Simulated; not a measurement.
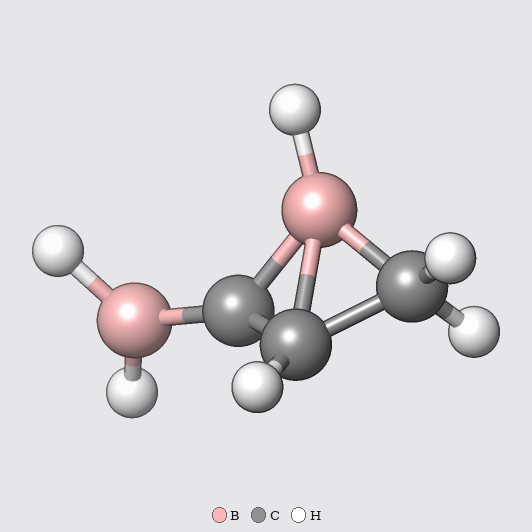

The structure as it stands in the input.

Input:

```yaml
crystal:
  periodic: [false, false, false]
  atoms:
    - {symbol: B, position_ang: [-2.076059, -0.230584, 0.264529]}
    - {symbol: C, position_ang: [-0.587831, -0.131921, 0.192288]}
    - {symbol: C, position_ang: [0.591077, 0.233287, 0.772975]}
    - {symbol: C, position_ang: [1.687422, -0.225983, -0.141377]}
    - {symbol: B, position_ang: [0.389482, 0.102718, -0.965775]}
    - {symbol: H, position_ang: [-2.588484, -1.192186, 0.759050]}
    - {symbol: H, position_ang: [-2.760782, 0.596969, -0.261552]}
    - {symbol: H, position_ang: [0.707550, 0.936549, 1.597741]}
    - {symbol: H, position_ang: [1.924043, -1.278668, -0.012510]}
    - {symbol: H, position_ang: [2.581109, 0.389501, -0.233165]}
    - {symbol: H, position_ang: [0.197773, 0.743420, -1.951704]}
basis:
  gaussian: {orbitals: "6-31G*"}
hamiltonian: {xc: {name: revPBE}, dispersion: d3bj}
md: {timestep: 1 fs, n_steps: 20, ensemble: nvt_nose_hoover, temperature: 1000, initial_velocities: maxwell_boltzmann, seed: 722}
```

It was started with:

```sh
dft run in.yaml --threads 2 --pin off --events-out ev --progress --plain --max-ram 4352MiB
```

Output (its end):

```
mean field -4557.36225964 eV, -167.4799739508 hartree, gradient 1.5e-5 eV, S^2 0.000000; 1 other end points of the search recorded, 0 dependent functions left out
the calculation of the forces begins
reference -4557.36229486 eV, -167.4799752452 hartree; 17, 17 occupied and 70, 70 virtual orbitals, 1039 factors
md step    20: t =    20.00 fs  T =   450.8 K  F+E_penalty+E_count = -4557.86952413 eV  E_kin = 0.524376 eV  conserved = -4557.35572304 eV  (50 SCF iters, 3 dispersion substeps)
Total energy: -4557.86955935 eV, -167.4986168711 hartree
Atom 0 at    -2.185607    -0.186002     0.343529 Å, force     1.632892     0.657143    -0.511205 eV/Å
Atom 1 at    -0.628504    -0.166276     0.079639 Å, force     0.244572     0.149490     1.343410 eV/Å
Atom 2 at     0.565483     0.159253     0.789237 Å, force     0.816438     2.123437     0.611626 eV/Å
Atom 3 at     1.795535    -0.173160    -0.115038 Å, force    -1.901869    -0.099869    -0.042507 eV/Å
Atom 4 at     0.430202     0.068875    -1.004567 Å, force     0.331241     0.433697    -0.678944 eV/Å
Atom 5 at    -2.531259    -1.185848     0.944184 Å, force    -0.522015     0.397542    -0.181607 eV/Å
Atom 6 at    -2.825595     0.801188    -0.103464 Å, force     0.159696    -1.115354     0.485034 eV/Å
Atom 7 at     0.782599     1.013172     1.670857 Å, force    -1.126282    -2.033637    -1.845019 eV/Å
Atom 8 at     2.104959    -1.239566     0.038021 Å, force     0.155462     0.849968    -0.296260 eV/Å
Atom 9 at     2.572085     0.632005    -0.189137 Å, force    -0.156373    -0.857011     0.214000 eV/Å
Atom 10 at     0.197920     0.721563    -2.059127 Å, force     0.366238    -0.505407     0.901472 eV/Å
Dipole moment:     0.108597     0.044493     0.182588 e Å
```

The calculation finished and met its thresholds.

The run behind this (11 atoms in its input) took 33 s (wall time) on 2 threads of Arm Neoverse V1. The host was shared, so the time is rough. The program was a development build.
